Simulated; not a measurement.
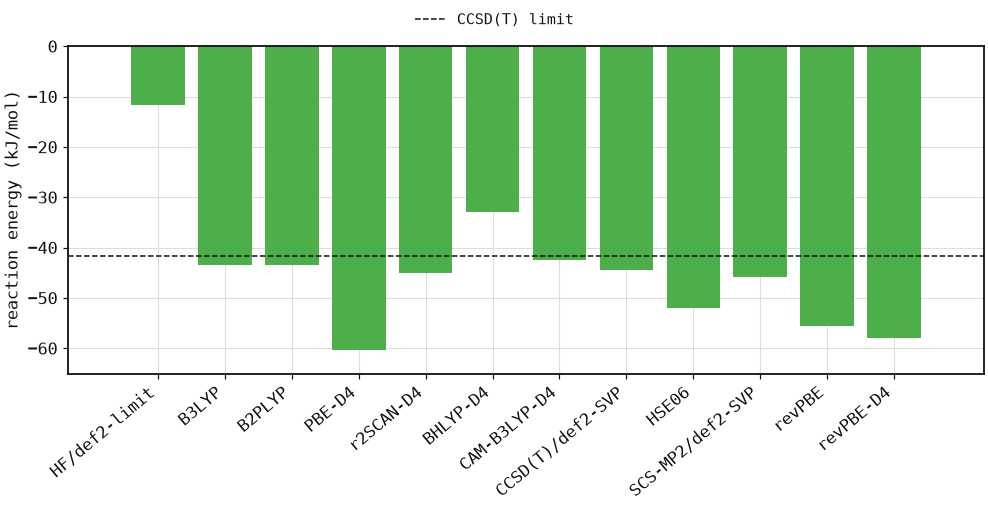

Electronic reaction energy of CH₅OSi ([CH2][SiH2]O) [doublet] → CH₅OSi (C[SiH]O) [doublet] (SMILES in brackets) at several levels (functionals in def2-TZVPP unless a basis is named), isolated molecules at PBE0-D4 triple-zeta geometries, minima by their frequencies, no zero-point or thermal terms. The line is frozen-core CCSD(T) at the basis limit (MP2 extrapolated from triple and quadruple zeta, plus CCSD(T) less MP2 in a smaller set). B2PLYP holds a correlation term that converges slowly with the basis, so part of the distance to the limit is basis error. No dispersion term is added to B3LYP, B2PLYP, HSE06 and revPBE. The distance of CCSD(T)/def2-SVP and SCS-MP2/def2-SVP to the limit includes basis error.

What do zero-point energy and temperature add?

Answer. Zero-point change 10.8 kJ/mol; at 298.15 K and 1 bar the CCSD(T) limit plus thermal terms gives an enthalpy of reaction of −31.5 and a free energy of −30.3 kJ/mol (harmonic PBE0-D4 modes, ideal gas).

Give the values.

Answer.
| level | kJ/mol | less CCSD(T) limit |
| --- | --- | --- |
| HF/def2-limit | −11.7 | 30.0 |
| B3LYP | −43.4 | −1.8 |
| B2PLYP | −43.5 | −1.8 |
| PBE-D4 | −60.3 | −18.7 |
| r2SCAN-D4 | −45.0 | −3.4 |
| BHLYP-D4 | −33.0 | 8.7 |
| CAM-B3LYP-D4 | −42.5 | −0.9 |
| CCSD(T)/def2-SVP | −44.5 | −2.8 |
| HSE06 | −52.0 | −10.4 |
| SCS-MP2/def2-SVP | −45.9 | −4.3 |
| revPBE | −55.6 | −14.0 |
| revPBE-D4 | −58.0 | −16.3 |
| CCSD(T) limit | −41.7 | 0.0 |
